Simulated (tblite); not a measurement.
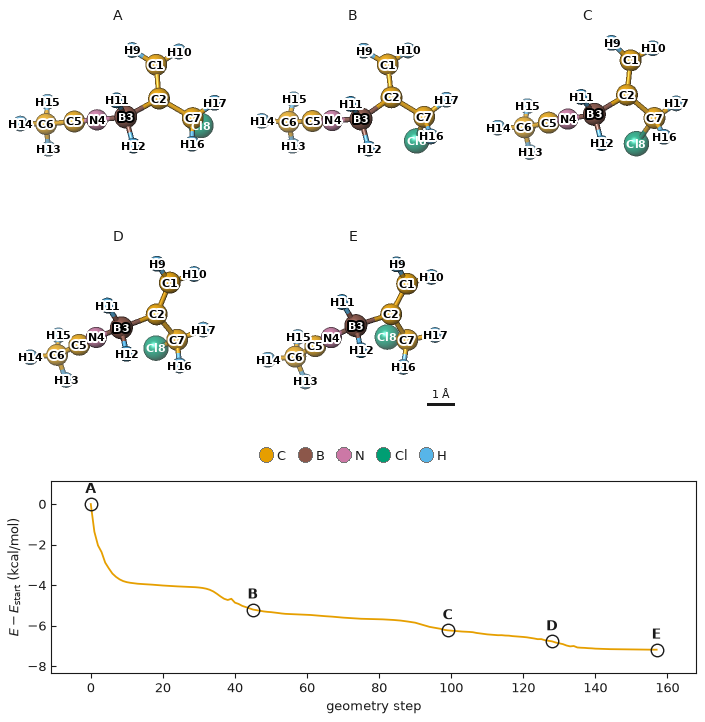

Frames of a relaxation of C5H9BClN, marked on the history of the run. Style: ball-and-stick. Shown at a tilt.

The calculation used GFN2-xTB geometry optimisation, gas phase (tblite 0.8.0). 

**Describe the path.**

The energy falls by 7.18 kcal/mol in 157 geometry steps. The atom that moves furthest after the best rigid fit is Cl8 (1.97 Å). By element the largest moves are Cl 1.97 Å, H 1.71 Å, C 1.00 Å, B 0.57 Å, N 0.25 Å. Some distances before and after: C5–C6 1.462 → 1.428 Å, C7–Cl8 1.776 → 1.802 Å, C6–H14 1.115 → 1.090 Å, C7–H16 1.113 → 1.090 Å. Among the angles between lasting bonds that change: B3–N4–C5 178.5° → 171.8°, H11–B3–H12 108.1° → 113.2°, C1–C2–B3 118.4° → 123.4°. Among other motions, groups turn about C2–B3 by about 65°, C2–C7 by about 25°. From step 0 to 45: Cl8 moves most (0.95 Å), energy −5.20 kcal/mol. From step 45 to 99: H9 moves most (0.83 Å), energy −1.02 kcal/mol. From step 99 to 128: Cl8 moves most (0.92 Å), energy −0.54 kcal/mol. From step 128 to 157: Cl and H atoms move most (0.48 Å), energy −0.41 kcal/mol.

```
step  E − E(0), kcal/mol
   0                0.00
   1               -1.37
   2               -2.04
   3               -2.37
   4               -2.89
   5               -3.17
   6               -3.43
   7               -3.59
   8               -3.71
   9               -3.80
  10               -3.85
  18               -3.99
  25               -4.07
  33               -4.23
  41               -4.92
  49               -5.31
  56               -5.43
  64               -5.52
  72               -5.62
  80               -5.68
  87               -5.77
  95               -6.09
 103               -6.29
 111               -6.44
 118               -6.52
 126               -6.71
 134               -7.00
 142               -7.14
 149               -7.17
 157               -7.18
```

The GFN2-xTB geometry optimisation behind this (17 atoms in its input) needed 3.2 s on one thread of Intel Xeon at 2.7 GHz, with a peak memory of 0.18 GiB. The host was shared, so the time is rough.
